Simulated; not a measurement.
```xyz
19

Al   -0.4837    0.0985   -0.1868
C     1.3444    0.7920    0.7206
C    -0.4930    0.8127   -2.0137
C    -1.7839    0.5578    1.2076
C     0.0485   -1.8810   -0.1440
C     1.2657   -1.2760    0.2679
H     2.3967    0.7665    0.4519
H     0.9651    1.7504    0.3294
H     1.2307    0.8025    1.8039
H    -1.3569    0.4590   -2.5850
H    -0.5343    1.9074   -2.0164
H     0.4031    0.5225   -2.5720
H    -1.7991    1.6372    1.3936
H    -1.5574    0.0657    2.1584
H    -2.7992    0.2643    0.9233
H    -0.5294   -2.4170    0.6004
H     0.0025   -2.2686   -1.1555
H     2.0572   -1.1787   -0.4643
H     1.6229   -1.4149    1.2807
```

A transition-state structure; geometry: PBE0-D4/def2-TZVP.

These are results of RKS PBE0-D4/def2-TZVPP, not measurements.

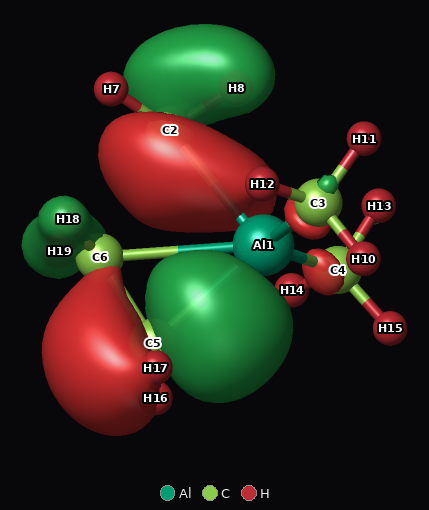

C$_{5}$H$_{13}$Al. One frontier orbital at ±0.1 Å⁻³ᐟ² (green and red are the two phases), seen from one side.

Which orbital is it: HOMO or LUMO?

The HOMO, at −6.55 eV. Its weight (Hirshfeld) is mainly on C5 (about 35 %), C2 (about 20 %), Al1 (about 15 %) and C6 (about 10 %).

The PBE0-D4/def2-TZVPP run behind this (19 atoms in its input) took 2.5 s on one NVIDIA H100 GPU, with 4 threads of AMD EPYC 7R13. Command: `dft run in.yaml --threads 4 --pin off --events-out ev --progress --plain --max-ram 46080MiB --backend cuda --devices 0, --max-vram 37GiB`. The host and GPU were shared with other jobs. The program was a development build.
